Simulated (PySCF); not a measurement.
# Run report: C₆H₇BO₂S, excited-state calculation

System: C₆H₇BO₂S.
Method: TDDFT wB97X-D/def2-SVPD, vertical, gas phase, core orbitals frozen in the response (PySCF 2.14.0).

The geometry comes from this level: PBE0-D3(BJ)/def2-SVP. It belongs to a series of runs on one base structure; here: H on C replaced by SH.

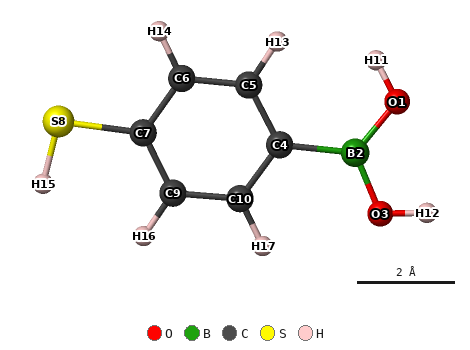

Fig. 1: The input geometry (ball-and-stick view, seen on its broad side; atoms are numbered from 1 in the order of the input).

Input
```
{"job": {"kind": "uv", "xc": "wB97X-D", "basis": "def2-SVPD", "dynamic": true, "nstates": 6, "ntriplets": 0}, "charge": 0, "multiplicity": 1}
O     -3.201127     0.409602     0.418816
B     -2.235257     0.010960    -0.460359
O     -2.625843    -0.424034    -1.687727
C     -0.705205     0.021060    -0.124037
C     -0.185441     0.653152     1.015010
C      1.172600     0.646283     1.308453
C      2.066734    -0.011456     0.452750
S      3.776185     0.007352     0.881546
C      1.571306    -0.646559    -0.693476
C      0.209460    -0.622525    -0.970960
H     -2.857341     0.642438     1.285333
H     -3.584738    -0.411110    -1.777101
H     -0.851388     1.187183     1.702106
H      1.545026     1.153465     2.201890
H      4.212904    -0.697267    -0.182319
H      2.255631    -1.161819    -1.372373
H     -0.163209    -1.118051    -1.870935
```

The first line tells a small driver script what to run in PySCF; the rest is the geometry in Å.

Run on 1 CPU thread, shared host.

Command:
```bash
OMP_NUM_THREADS=1 python <driver script> task.json out
```

Output
```
coarse grid: 15744 points
cycle   1  E = -805.6694213824  dE =  1.953e+00  |g| = 8.492e-01  |ddm| = 9.848e+00
cycle   2  E = -805.6736137482  dE = -4.192e-03  |g| = 9.165e-01  |ddm| = 3.621e+00
cycle   3  E = -805.8235214608  dE = -1.499e-01  |g| = 5.821e-02  |ddm| = 1.417e+00
cycle   4  E = -805.8244087096  dE = -8.872e-04  |g| = 2.540e-02  |ddm| = 3.481e-01
cycle   5  E = -805.8245915353  dE = -1.828e-04  |g| = 7.337e-03  |ddm| = 1.379e-01
cycle   6  E = -805.8246072285  dE = -1.569e-05  |g| = 2.366e-03  |ddm| = 3.373e-02
cycle   7  E = -805.8246090982  dE = -1.870e-06  |g| = 8.638e-04  |ddm| = 1.080e-02
final grid: 150224 points
cycle   8  E = -805.9306132108  dE = -1.363e-04  |g| = 5.552e-03  |ddm| = 3.528e-01
cycle   9  E = -805.9306170123  dE = -3.802e-06  |g| = 4.781e-03  |ddm| = 4.187e-02
cycle  10  E = -805.9306215482  dE = -4.536e-06  |g| = 7.417e-04  |ddm| = 1.045e-02
cycle  11  E = -805.9306217149  dE = -1.667e-07  |g| = 3.656e-04  |ddm| = 3.702e-03
cycle  12  E = -805.9306217569  dE = -4.198e-08  |g| = 9.765e-05  |ddm| = 1.530e-03
cycle  13  E = -805.9306217616  dE = -4.675e-09  |g| = 3.927e-05  |ddm| = 4.804e-04
cycle  14  E = -805.9306217624  dE = -8.142e-10  |g| = 1.591e-05  |ddm| = 2.215e-04
```

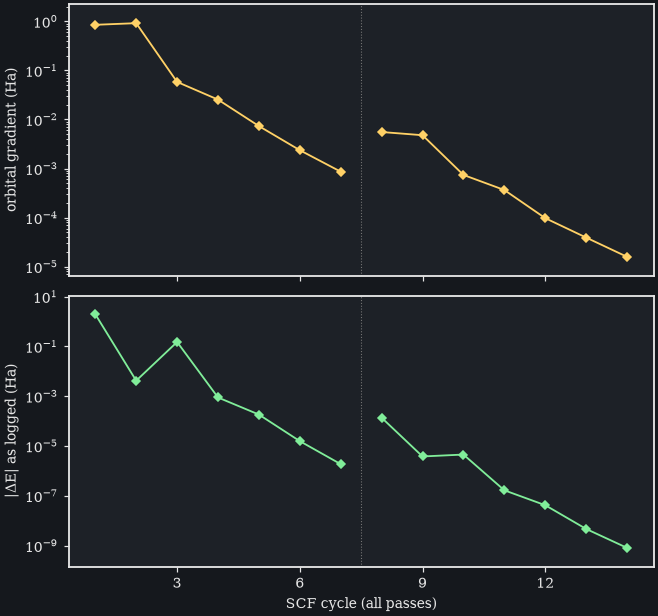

Fig. 2: Convergence of the self-consistent field: orbital gradient and size of the energy change against the SCF cycle. The dotted line marks the change from a coarse to the final integration grid. The first 7 cycles use a coarse grid, the final grid takes over at cycle 8, and the field converges after 14 cycles in all.

```
converged SCF energy = -805.9306217624

Static polarisability (au): isotropic 114.213, principal 68.842 109.323 164.474

Singlet excitations
state   eV       nm        f      main configurations
  1   4.9682    249.6   0.00975   H->L+1 0.65, H-1->L 0.29
  2   5.1615    240.2   0.37731   H->L 0.89
  3   5.3309    232.6   0.00146   H->L+3 0.59, H->L+2 0.17, H->L+4 0.09
  4   6.1751    200.8   0.17865   H-1->L 0.63, H->L+1 0.31
  5   6.2913    197.1   0.02087   H->L+4 0.69, H->L+3 0.15
  6   6.6450    186.6   0.01941   H->L+2 0.59, H->L+7 0.15
```

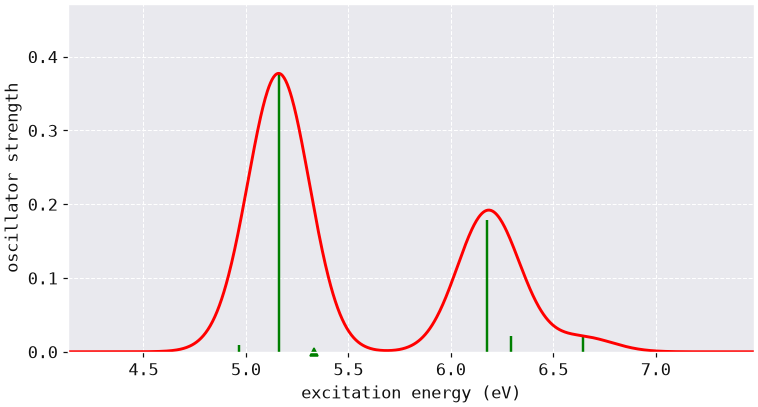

Fig. 3: Computed excitations as sticks (degenerate states added up, dark ones marked on the axis), with a Gaussian envelope of 0.35 eV full width at half maximum, scaled to the tallest. Of the 6 states the lowest lies at 4.97 eV (f = 0.010); the strongest line is at 5.16 eV, or 240 nm (f = 0.377).

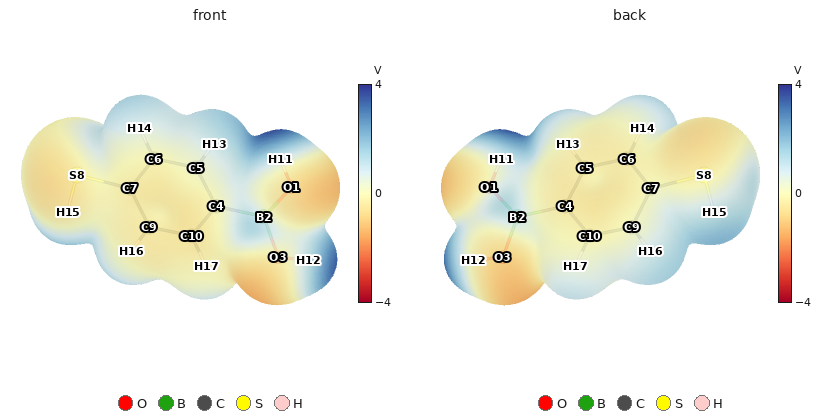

Fig. 4: The molecular electrostatic potential painted on the density surface at 0.004 e/bohr³, seen at a tilt and from behind; the colour scale runs from red (negative) to blue (positive). Its dipole moment is 0.51 D.

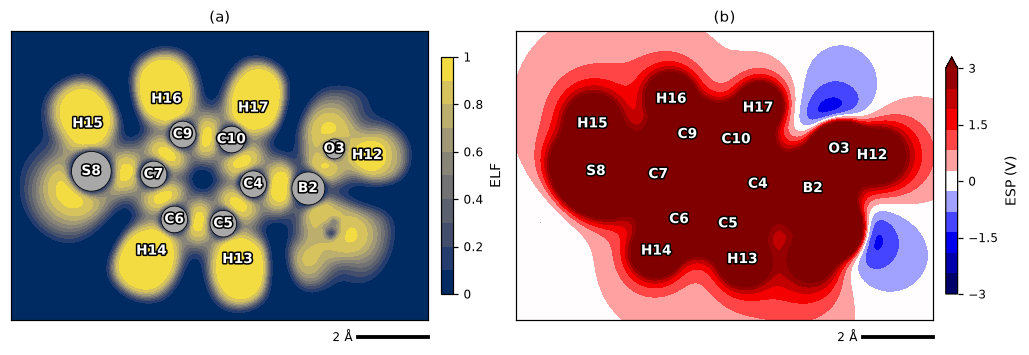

Fig. 5: (a) electron localisation function; (b) molecular electrostatic potential on the plane of atoms C6, C7 and C9. Grey discs, where drawn, cover atomic cores. Atoms in the plane: B, O, C, S and H. B–O (1.36 Å): the ELF peaks at about 0.90 between the atoms, which marks a shared but strongly polarised pair. C–C (1.39 Å): the ELF peaks at about 0.95 between the atoms, which marks a shared electron pair. C–B (1.57 Å): the ELF peaks at about 1 between the atoms (localised, shared-pair bonding).

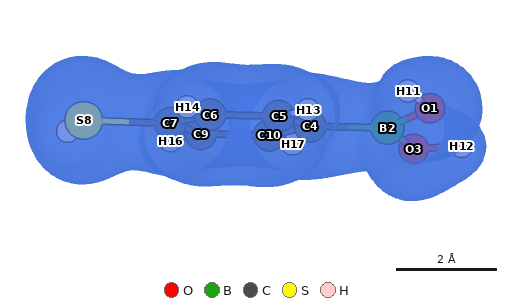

Fig. 6: Isosurface of the electron density at 0.2 e/Å³ (blue), seen from the side. At this value the surface is in one piece. On the grid the lowest density along these lines, outside the cores, is 1.5 e/Å³ (B–O, 1.36 Å), 2.1 e/Å³ (C–C, 1.39 Å), 1.3 e/Å³ (C–B, 1.57 Å) and 1.4 e/Å³ (C–S, 1.76 Å).

Summary

- outcome: converged
- total energy: −805.930622 hartree
- HOMO: −8.25 eV
- LUMO: 0.64 eV
- dipole moment: 0.51 D
- mean polarisability: 114.21 a.u.
- lowest excitation: 4.97 eV
- wall time: 2.6 min
- peak memory: 1.2 GiB

Hardware used: one thread of Arm Neoverse N1. The machine was shared with other jobs.
